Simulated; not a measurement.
Single-point calculation, with input and output: WSe

The run: single-point calculation of WSe (P6₃/mmc, 8 atoms in the cell). Method and program: DFT PBE+U, scalar-relativistic, plane waves, PAW, Ueff = 6.2 eV on W d.

The structure was built on a prototype by a generator; it need not be a known phase. The run did not end well. It belongs to a series of runs on one base structure; here: volume dafm0: 1.1 V/V0.

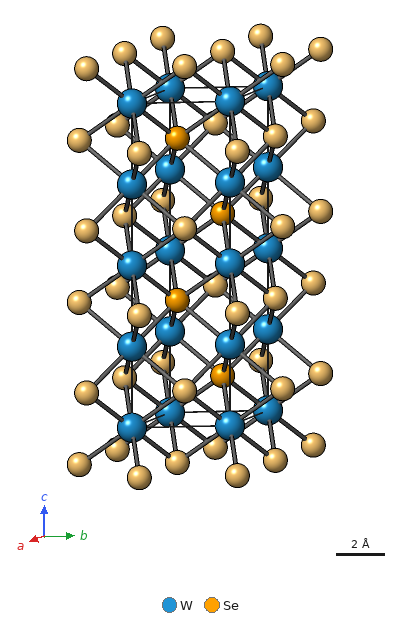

Figure 1. The input geometry (ball-and-stick view of the cell of the calculation, seen slightly off an axis; neighbours outside the cell are drawn fainter). An atom can appear more than once, as a periodic image. Near neighbours in the periodic cell (some may lie outside the picture): W has 6 Se at 2.99 Å; Se has 6 W at 2.99 Å.

**What the run reported**

```json
{"quantity": "outcome", "value": "stopped at the time limit"}
{"quantity": "space group (tolerance 0.01 Å)", "value": "P6₃/mmc (194)"}
{"quantity": "electrons treated", "value": "120"}
{"quantity": "free energy", "value": "−63390.7827 eV"}
{"quantity": "Fermi energy", "value": "9.713 eV"}
{"quantity": "net moment of the cell", "value": "0.00 μB"}
{"quantity": "integrated absolute moment", "value": "18.23 μB"}
{"quantity": "pressure", "value": "−5.34 GPa"}
{"quantity": "largest force (length of the vector)", "value": "0.165 eV/Å"}
{"quantity": "hardware", "value": "1 thread of Intel Xeon (Sapphire Rapids), 32 GiB of memory available, shared host"}
{"quantity": "wall time", "value": "84 s"}
{"quantity": "peak memory", "value": "1.2 GiB"}
```

The run was cut off by its time limit, so the output is incomplete. The electronic state found may not be the lowest one. Warnings of the run: the search outside the symmetry group is no proof of a minimum; another magnetic order may lie lower.

**Input**
```yaml
crystal:
  lattice:
    - [4.1992717517, 0.0, 0.0]
    - [-2.0996358758, 3.6366760144, 0.0]
    - [0.0, 0.0, 13.9690870257]
  atoms:
    - { symbol: W, position: [0.0, 0.0, 0.0], spin: 1.0 }
    - { symbol: W, position: [0.0, 0.0, 0.25], spin: 1.0 }
    - { symbol: Se, position: [0.3333333333, 0.6666666667, 0.125] }
    - { symbol: Se, position: [0.6666666667, 0.3333333333, 0.375] }
    - { symbol: W, position: [0.0, 0.0, 0.5], spin: -1.0 }
    - { symbol: W, position: [0.0, 0.0, 0.75], spin: -1.0 }
    - { symbol: Se, position: [0.3333333333, 0.6666666667, 0.625] }
    - { symbol: Se, position: [0.6666666667, 0.3333333333, 0.875] }
basis:
  ecutwfc: 420
kpoints:
  mp_grid: { grid: [12, 12, 3] }
hamiltonian:
  xc: pbe
  hubbard: { sites: [{ species: W, l: d, u_eff: 6.2 }] }
scf:
  occupations: { method: gaussian, width: 0.1 }
output:
  forces: true
  stress: true
  eigenvalues: true
  populations: true
magnetization:
  spin_polarized: true
```

Launched with:
```bash
dft run input.yaml --threads 1 --pin off --max-ram 2560MiB --backend cpu --events-out ev --progress --plain --runs-dir out
```

**The program's output**
```
W: projections on atomic orbitals take those of the free atom [Kr 4d10 4f14] 5s2 5p6 5d4 6s2, of charge +0.00 (hamiltonian.pseudopotentials.projection_atoms); the dataset's partial waves leave at most 6.5e-5 of an orbital's norm unspanned inside its sphere
Se: projections on atomic orbitals take those of the free atom [Ar] 3d10 4s2 4p4, of charge +0.00 (hamiltonian.pseudopotentials.projection_atoms); the dataset's partial waves leave at most 2.3e-6 of an orbital's norm unspanned inside its sphere
Engine: dft, x86_64-unknown-linux-gnu
Pseudopotentials: kind: paw
Pseudopotential: W, paw, valence charge 14, recommended cutoff 420 eV (normal), W.paw
Pseudopotential: Se, paw, valence charge 16, recommended cutoff 420 eV (normal), Se.paw
Functional definition: PBE
  parameter kappa = 0.804
  parameter beta = 0.06672455060314922
  exchange = pbe_x(kappa = kappa, mu = beta*pi^2/3)
  correlation = pbe_c(beta = beta)
Crystal: 8 atoms, lattice volume = 213.327 Å³
Basis set: ecut = 420 eV, 4145 PW (Γ), exchange–correlation on 60×60×192 points (8 copies of the dense FFT grid, shifted against one another)
Bands: 75, of which v1, the nominal top of the filled ones, is band 60 counted from 1 (59 counted from 0)
Symmetry: 12 space group operations
Space group: P-6m2 (ITA 187), of the structure as read, at distance tolerance 6.0e-5 Å
Magnetic group: BNS 187.214 (UNI 1444), of the structure as read, at distance tolerance 6.0e-5 Å
k-points: 38 of 432 (time reversal used)
Non-local potential: W, projectors of the file, l = 0: 3, l = 1: 2, l = 2: 2, l = 3: 1
Non-local potential: Se, projectors of the file, l = 0: 2, l = 1: 2, l = 2: 3, l = 3: 1
PAW form: soft (Blöchl's): semilocal exchange-correlation on the pseudo side does not see the compensation charge
PAW one-centre angular grid: W, 590 points (default); XC on 64 Gauss nodes
PAW one-centre angular grid: Se, 590 points (default); XC on 64 Gauss nodes
Initial density: superposition of atomic densities (chi_scale 0.1, normalization cell)
Starting moments: Σ|m| = 4 μB on 4 of 8 sites
Starting magnetic order: antiferromagnet; a translation exchanges its spin sublattices: spin-degenerate at every k-point
Initial wavefunctions: pseudopotential atomic-orbital guess
Functional: x = pbe(κ = 0.804, μ = 0.2195149727645171), c = pbe(β = 0.06672455060314922)
iter 1 solved again at ethr=1.44e-3 eV; its pass at ethr=3.10e-3 eV (dr2=1.73e0 eV) is discarded
SCF iter   1: F=—  HF=-63373.388050 eV  |F-HF|=—  |Δ(HF+E_count)|=         —  Δρ=3.40e-2 (↑3.40e-2 ↓3.40e-2)  dr2=1.73e0  dr2_m=1.97e0  M=0.000 μB ∫|m|=10.648 μB  β_m=1.00  ethr=1.44e-3  ⟨swp⟩=1.0  Hψ=12634  notcnv=0
preconditioner: auto → Kerker (q_TF=auto, 2.479 Å⁻¹)  [metal: Δε(μ)=0.009 eV  Ē_g=6.334 eV  σ=0.100 eV  W_gap=0.05  n_scr=52 (ndim 8)  ℏωp=17.6 eV  f_vac=0.007  D(μ)=16.49/eV (n_scr^D=202)]
spin=Collinear: Kerker preconditioning applied to the charge; magnetization (m = ρ↑ − ρ↓) channel mixes plain (no charge-response kernel on spin).
SCF iter   2: F=—  HF=-63380.629071 eV  |F-HF|=—  |Δ(HF+E_count)|=    7.24e0  Δρ=2.16e-2 (↑2.16e-2 ↓2.16e-2)  dr2=4.59e-1  dr2_m=7.98e-1  M=0.000 μB ∫|m|=14.947 μB  β_m=1.00  ethr=1.44e-3  ⟨swp⟩=3.2  Hψ=5278  notcnv=0  defer=12
SCF iter   3: F=—  HF=-63385.369021 eV  |F-HF|=—  |Δ(HF+E_count)|=    4.74e0  Δρ=9.15e-3 (↑9.15e-3 ↓9.15e-3)  dr2=3.08e-1  dr2_m=8.76e-2  M=0.000 μB ∫|m|=16.370 μB  β_m=1.00  ethr=3.82e-4  ⟨swp⟩=2.1  Hψ=4675  notcnv=0  defer=340
SCF iter   4: F=—  HF=-63387.829510 eV  |F-HF|=—  |Δ(HF+E_count)|=    2.46e0  Δρ=3.08e-3 (↑3.08e-3 ↓3.08e-3)  dr2=4.63e-2  dr2_m=1.20e-2  M=0.000 μB ∫|m|=16.978 μB  β_m=1.00  ethr=2.57e-4  ⟨swp⟩=2.3  Hψ=4717  notcnv=0  defer=356
SCF iter   5: F=—  HF=-63389.168342 eV  |F-HF|=—  |Δ(HF+E_count)|=    1.34e0  Δρ=2.20e-3 (↑2.20e-3 ↓2.20e-3)  dr2=2.30e-2  dr2_m=5.63e-3  M=0.000 μB ∫|m|=17.348 μB  β_m=1.00  ethr=3.86e-5  ⟨swp⟩=2.0  Hψ=4219  notcnv=0  defer=386
SCF iter   6: F=—  HF=-63389.904589 eV  |F-HF|=—  |Δ(HF+E_count)|=   7.36e-1  Δρ=1.14e-3 (↑1.14e-3 ↓1.14e-3)  dr2=6.72e-3  dr2_m=1.57e-3  M=0.000 μB ∫|m|=17.571 μB  β_m=1.00  ethr=1.92e-5  ⟨swp⟩=2.2  Hψ=4139  notcnv=0  defer=365
SCF iter   7: F=—  HF=-63390.298831 eV  |F-HF|=—  |Δ(HF+E_count)|=   3.94e-1  Δρ=9.01e-4 (↑9.01e-4 ↓9.01e-4)  dr2=2.03e-3  dr2_m=8.84e-4  M=0.000 μB ∫|m|=17.732 μB  β_m=0.30  ethr=5.60e-6  ⟨swp⟩=2.1  Hψ=4487  notcnv=0  defer=365
Mixer restart at iter 7: flushing history
spin-set hold released at iteration 7 (site moments contracting): the magnetisation degrees of freedom join the quasi-Newton model from the next iteration; the mixer history was flushed
SCF iter   8: F=—  HF=-63390.512690 eV  |F-HF|=—  |Δ(HF+E_count)|=   2.14e-1  Δρ=1.11e-3 (↑1.11e-3 ↓1.11e-3)  dr2=2.72e-3  dr2_m=2.09e-3  M=0.000 μB ∫|m|=17.850 μB  β_m=0.65  ethr=1.69e-6  ⟨swp⟩=2.1  Hψ=3549  notcnv=0  defer=364
SCF iter   9: F=—  HF=-63390.781808 eV  |F-HF|=—  |Δ(HF+E_count)|=   2.69e-1  Δρ=1.15e-3 (↑1.15e-3 ↓1.15e-3)  dr2=1.14e-2  dr2_m=1.39e-3  M=0.000 μB ∫|m|=18.207 μB  β_m=0.82  ethr=1.69e-6  ⟨swp⟩=2.8  Hψ=5746  notcnv=0  defer=364
SCF iter  10: F=—  HF=-63390.782654 eV  |F-HF|=—  |Δ(HF+E_count)|=   8.46e-4  Δρ=2.56e-4 (↑2.56e-4 ↓2.56e-4)  dr2=7.60e-4  dr2_m=4.50e-5  M=0.000 μB ∫|m|=18.259 μB  β_m=0.86  ethr=1.69e-6  ⟨swp⟩=2.3  Hψ=5202  notcnv=0  defer=357
SCF iter  11: F=—  HF=-63390.782702 eV  |F-HF|=—  |Δ(HF+E_count)|=   4.83e-5  Δρ=1.22e-4 (↑1.22e-4 ↓1.22e-4)  dr2=2.01e-4  dr2_m=6.03e-6  M=0.000 μB ∫|m|=18.267 μB  β_m=0.79  ethr=6.34e-7  ⟨swp⟩=2.0  Hψ=4641  notcnv=0  defer=357
SCF iter  12: F=—  HF=-63390.782662 eV  |F-HF|=—  |Δ(HF+E_count)|=   4.04e-5  Δρ=5.10e-5 (↑5.10e-5 ↓5.10e-5)  dr2=5.84e-5  dr2_m=3.53e-7  M=0.000 μB ∫|m|=18.269 μB  β_m=0.90  ethr=1.68e-7  ⟨swp⟩=2.0  Hψ=4616  notcnv=0  defer=357
SCF iter  13: F=—  HF=-63390.782676 eV  |F-HF|=—  |Δ(HF+E_count)|=   1.48e-5  Δρ=2.00e-5 (↑2.00e-5 ↓2.00e-5)  dr2=1.23e-5  dr2_m=3.16e-8  M=0.000 μB ∫|m|=18.269 μB  β_m=0.95  ethr=4.86e-8  ⟨swp⟩=2.0  Hψ=3325  notcnv=0  defer=358
SCF iter  14: F=—  HF=-63390.782681 eV  |F-HF|=—  |Δ(HF+E_count)|=   4.35e-6  Δρ=7.03e-6 (↑7.03e-6 ↓7.03e-6)  dr2=7.93e-7  dr2_m=1.74e-8  M=0.000 μB ∫|m|=18.268 μB  β_m=0.97  ethr=1.03e-8  ⟨swp⟩=2.0  Hψ=3402  notcnv=0  defer=358
SCF iter  15: F=—  HF=-63390.782681 eV  |F-HF|=—  |Δ(HF+E_count)|=   5.12e-7  Δρ=3.21e-6 (↑3.21e-6 ↓3.21e-6)  dr2=2.52e-7  dr2_m=5.06e-10  M=0.000 μB ∫|m|=18.268 μB  β_m=0.81  ethr=6.61e-10  ⟨swp⟩=2.0  Hψ=4617  notcnv=0  defer=358
SCF iter  16: F=-63390.782681 eV  HF=-63390.782681 eV  |F-HF|=2.06e-8  |Δ(HF+E_count)|=   8.25e-8  Δρ=1.62e-6 (↑1.62e-6 ↓1.62e-6)  dr2=4.69e-8  dr2_m=5.81e-10  M=0.000 μB ∫|m|=18.268 μB  ethr=8.33e-11  ⟨swp⟩=11.6  Hψ=13442  notcnv=0
SCF 1 converged in 16 iterations: F = -63390.782681 eV  dr2 = 4.69e-8
  greatest PAW one-centre occupation: 1.000 electrons in one spin orbital (limit 2), on the Se atom at site 6 (counted from 0), in its partial waves of l = 2
```

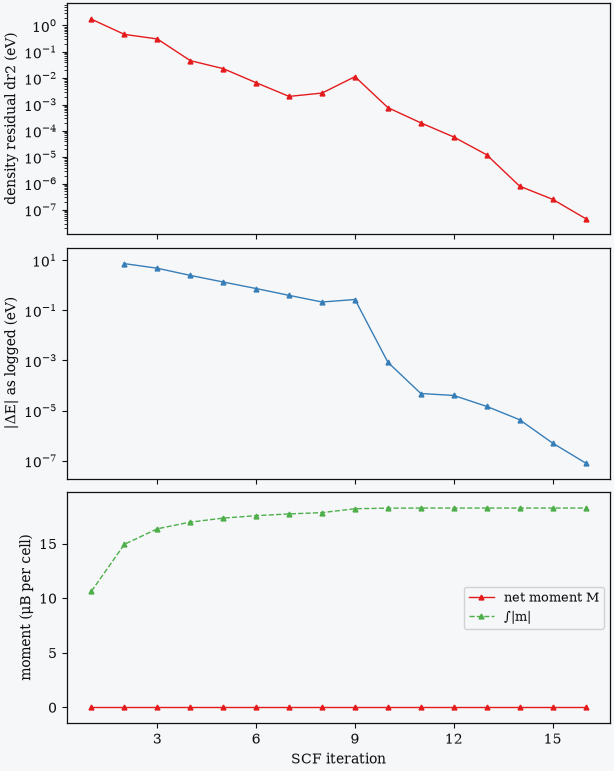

Figure 2. Convergence of the self-consistent field: density residual dr2, size of the energy change and magnetic moment against the SCF iteration. The residual comes down, with one marked jump up, by a factor of about 4, at step 9. The field converged; the run failed or was cut off later. The net moment stays at 0.0 μB per cell.

```
WARN: an SCF from ferromagnetic starting moments (-3.37, -3.37, 0.00, 0.00, -3.37, -3.37, 0.00, 0.00 Bohr magnetons, atom by atom) was not made, by what the run has read of turns of its moments that order reads lower: the deck asks for what bars it, or types moments that do (magnetization.spin_polarized, in the input reference, names some of the keys), or the run goes by scf.lower_state_search: light, the default, which as a rule tries one only behind a close that has lost an order of both signs, or on which an open d or half-filled 4f shell of a PAW file has lost a moment that was set nearer to Hund's than to what is left; or, under a Hubbard U, one that names an f shell that the input leaves bare beside given moments, or a larger moment for a shell of low spin that is given one. standard, with a start from the atoms, tries one behind each close (in a relaxation, ahead of its steps or at their end). To set out from that order, type those moments (crystal.atoms[].spin; where shells were raised to Hund's moment, beside crystal.symmetry.detect: false) under scf.lower_state_search: light. The bands of the close that named these starting moments, or of the one ahead of a search that led to it (under cold or Methfessel-Paxton smearing those of the Gaussian ahead of it) read a cost of -573.13 meV for the turn to them, carried on from a small turn (-573.13 by the pairs of d shells alone)
SCF converged after 16 iterations
Magnetization: 0.0000 μB (60.0000 up, 60.0000 down)
Absolute magnetization: 18.2283 μB (∫|ρ↑−ρ↓|, with the PAW one-centre terms)
Spin contamination: 8.8057 ħ² per cell (⟨S²⟩ above its minimum at these occupations)
Per-site moments (μB) at R_I (Å): [(3.351874519316657, 1.2324676896119802), (3.3518745193166573, 1.2324676896119802), (-0.37164927925945657, 1.2324676896119802), (-1.824368480030527e-16, 1.2324676896119802), (-3.3518745193166564, 1.2324676896119802), (-3.3518745193166573, 1.23246768961198), (0.3716492792594563, 1.2324676896119802), (4.1751894103883034e-16, 1.23246768961198)]
Free energy (F): -63390.782681 eV
Harris-Foulkes:  -63390.782681 eV  (|F-HF|=2.06e-8)
Internal energy: -63390.761934 eV  (E = F + TS)
E sigma→0 (E₀):  -63390.772308 eV
Entropy (-TS):   -0.020747 eV (-2.593 meV/atom)
Fermi energy:    9.712548 eV
--- Per-component energies (eV) ---
  E_band       = -2448.161630
  E_kinetic    = 2268.394050
  E_local      = -13940.556232  (includes V_loc(G=0)·N_el)
  E_nonlocal   = -2356.803708
  E_hartree    = 6296.742109
  E_xc         = -1470.143790
  E_vxc        = -1329.092043  (∫ρ·V_xc dr)
  E_hubbard    = 8.073577  (on-site DFT+U / exact-exchange correction)
  E_vhub       = -42.497220  (the Hubbard potential's part of the band-sum identity)
  E_paw        = -41906.551260  (= ΣΔE_a)
  E_vpaw       = 358.905576  (= ΣTr[D̂ρ^β])
  E_aug_tail   = -0.002588  (compensation charges beyond the density's cutoff)
  E_ewald      = -12289.914092
  E_smearing   = -0.020747  (= −TS)
  E_closure    = 0.000000  (closes the sum)
  Σ components = -63390.782681   (vs F -63390.782681, Δ=0.00e0)
--- Forces (eV/Å), atoms counted from 1 ---
  atom   1  W     -0.00000000    -0.00000000    -0.16544147
  atom   2  W     -0.00000000    -0.00000000     0.16544147
  atom   3  Se    -0.00000000     0.00000000    -0.00000000
  atom   4  Se     0.00000000     0.00000000     0.00000000
  atom   5  W      0.00000000    -0.00000000    -0.16544147
  atom   6  W     -0.00000000    -0.00000000     0.16544147
  atom   7  Se    -0.00000000    -0.00000000    -0.00000000
  atom   8  Se     0.00000000     0.00000000    -0.00000000
  max |Σ_I F_I| component: 6.45e-17 eV/Å
--- Stress (GPa, compression-positive) ---
       -4.662534       0.000000       0.000000
        0.000000      -4.662534      -0.000000
        0.000000      -0.000000      -6.708648
  P = ⅓ Tr σ = -5.3446 GPa (-53.446 kbar)
--- Band table (eV; the first three rows and the last of 76) ---
  k-point 0 ↑: bands = ["-64.0441", "-64.0431", "-62.4883", "-62.4856", "-38.2086", "-38.2086", "-38.1980", "-38.1980", "-38.1959", "-38.1515", "-38.1515", "-38.1462", "-38.1462", "-38.1415", "-37.8238", "-37.8238", "-37.8204", "-37.8204", "-37.8204", "-37.8204", "-37.8038", "-37.8038", "-37.8038", "-37.8038", "-28.6338", "-28.5956", "-28.5765", "-28.5765", "-28.5731", "-28.5731", "-26.5304", "-26.4949", "-26.4492", "-26.4492", "-26.4458", "-26.4458", "-3.6838", "-3.4208", "-3.1805", "-2.8940", "3.7323", "4.5948", "5.3323", "5.3323", "5.7273", "5.8592", "5.8592", "6.1737", "6.1737", "6.3682", "6.9748", "6.9748", "7.5646", "7.5646", "7.5958", "8.1979", "8.3021", "8.3021", "9.5596", "9.5596", "9.6435", "11.1208", "11.1208", "11.8565", "12.2693", "12.7044", "13.9100", "14.1418", "14.1418", "14.4570", "14.4570", "15.0114", "15.0114", "15.2793", "15.6677"]
  k-point 1 ↑: bands = ["-64.0441", "-64.0431", "-62.4883", "-62.4855", "-38.2086", "-38.2086", "-38.1980", "-38.1980", "-38.1959", "-38.1515", "-38.1515", "-38.1462", "-38.1462", "-38.1415", "-37.8238", "-37.8238", "-37.8204", "-37.8204", "-37.8204", "-37.8204", "-37.8038", "-37.8038", "-37.8038", "-37.8038", "-28.6337", "-28.5957", "-28.5765", "-28.5765", "-28.5731", "-28.5731", "-26.5304", "-26.4948", "-26.4491", "-26.4491", "-26.4458", "-26.4458", "-3.6650", "-3.4769", "-3.1089", "-2.9286", "3.7775", "4.4980", "5.3328", "5.3328", "5.6473", "5.8581", "5.8581", "6.1745", "6.1745", "6.7821", "6.9624", "6.9624", "7.5127", "7.6116", "7.6116", "7.7309", "8.2408", "8.2408", "9.6071", "9.6071", "10.2110", "11.0911", "11.0911", "11.3604", "12.2698", "12.8730", "13.9436", "14.1622", "14.1622", "14.4783", "14.4783", "14.9274", "14.9274", "15.4499", "15.6727"]
  k-point 2 ↑: bands = ["-64.0439", "-64.0431", "-62.4882", "-62.4857", "-38.2086", "-38.2086", "-38.1980", "-38.1980", "-38.1959", "-38.1515", "-38.1515", "-38.1462", "-38.1462", "-38.1415", "-37.8238", "-37.8238", "-37.8204", "-37.8204", "-37.8204", "-37.8204", "-37.8038", "-37.8038", "-37.8037", "-37.8037", "-28.6337", "-28.5955", "-28.5773", "-28.5767", "-28.5739", "-28.5733", "-26.5302", "-26.4947", "-26.4499", "-26.4493", "-26.4465", "-26.4460", "-3.6511", "-3.3913", "-3.1575", "-2.8949", "3.8162", "4.6299", "5.2368", "5.3851", "5.5494", "5.9077", "5.9615", "6.0313", "6.1111", "6.4153", "6.8617", "6.9445", "7.4442", "7.5438", "7.6504", "8.0185", "8.1943", "8.3149", "9.5471", "9.5673", "10.0901", "10.6767", "11.0797", "12.3264", "12.3823", "12.9423", "13.9059", "14.1323", "14.2533", "14.4466", "14.4587", "15.0304", "15.1008", "15.3662", "15.4338"]
  k-point 37 ↓: bands = ["-64.0440", "-64.0420", "-62.4871", "-62.4871", "-38.2086", "-38.2085", "-38.1982", "-38.1981", "-38.1959", "-38.1513", "-38.1513", "-38.1462", "-38.1461", "-38.1413", "-37.8237", "-37.8237", "-37.8205", "-37.8204", "-37.8204", "-37.8204", "-37.8037", "-37.8037", "-37.8037", "-37.8037", "-28.6315", "-28.5940", "-28.5855", "-28.5853", "-28.5814", "-28.5813", "-26.5279", "-26.4930", "-26.4567", "-26.4565", "-26.4531", "-26.4530", "-3.0829", "-2.9881", "-2.7745", "-2.7716", "3.9987", "4.4180", "4.9855", "5.0039", "5.1539", "5.6358", "5.7528", "5.9749", "5.9782", "6.3097", "6.5279", "6.6868", "6.7809", "6.9173", "7.0995", "7.2393", "7.9450", "8.0061", "9.3583", "9.4533", "10.7323", "10.8900", "11.3949", "12.4734", "13.8589", "13.9610", "14.0298", "14.2530", "14.2655", "14.5399", "14.9655", "15.1017", "15.2063", "15.5037", "15.5214"]
Occupation matrices written to [file]
--- Löwdin populations: 8 sites ---
  site symbol       q [e]    m [muB]
     0      W     13.3674     4.3701
     1      W     13.3674     4.3701
     2     Se     16.4478    -0.5686
     3     Se     16.6091     0.0000
     4      W     13.3674    -4.3701
     5      W     13.3674    -4.3701
     6     Se     16.4478     0.5686
     7     Se     16.6091     0.0000
  spilling = 0.003472 (of n_electrons = 120.000000)
Error: SIGTERM received: cancelled ahead of the end of the searches for a lower state and the checks behind the self-consistent cycle: the result that stood is reported, with what was made of it, and may lie above the state on which the run would have ended. A resume of [file] goes on from the state saved last, or from a result that was left at `state.next`, and makes the searches and checks that nothing else bars: give the resume the same folder of runs
Name the folder of runs with --runs-dir
```

**File populations.tsv**
```
# site	symbol	l	j	q_up	q_dn
# orbitals = lowdin
# n_electrons = 120.000000
# spilling = 0.003472
# projection_atom_W: [Kr 4d10 4f14] 5s2 5p6 5d4 6s2
# projection_atom_Se: [Ar] 3d10 4s2 4p4
0	W	0_5S	-	0.997562	0.997523
0	W	0_6S	-	0.398912	0.245313
0	W	1_5P	-	2.998919	2.998855
0	W	2_5D	-	4.473364	0.256930
1	W	0_5S	-	0.997562	0.997523
1	W	0_6S	-	0.398912	0.245313
1	W	1_5P	-	2.998919	2.998855
1	W	2_5D	-	4.473364	0.256930
2	Se	0_4S	-	0.973349	0.934656
2	Se	1_4P	-	1.966293	2.573711
2	Se	2_3D	-	4.999966	4.999862
3	Se	0_4S	-	0.938011	0.938011
3	Se	1_4P	-	2.366610	2.366610
3	Se	2_3D	-	4.999916	4.999916
4	W	0_5S	-	0.997523	0.997562
4	W	0_6S	-	0.245313	0.398912
4	W	1_5P	-	2.998855	2.998919
4	W	2_5D	-	0.256930	4.473364
5	W	0_5S	-	0.997523	0.997562
5	W	0_6S	-	0.245313	0.398912
5	W	1_5P	-	2.998855	2.998919
5	W	2_5D	-	0.256930	4.473364
6	Se	0_4S	-	0.934656	0.973349
6	Se	1_4P	-	2.573711	1.966293
6	Se	2_3D	-	4.999862	4.999966
7	Se	0_4S	-	0.938011	0.938011
7	Se	1_4P	-	2.366610	2.366610
7	Se	2_3D	-	4.999916	4.999916
```
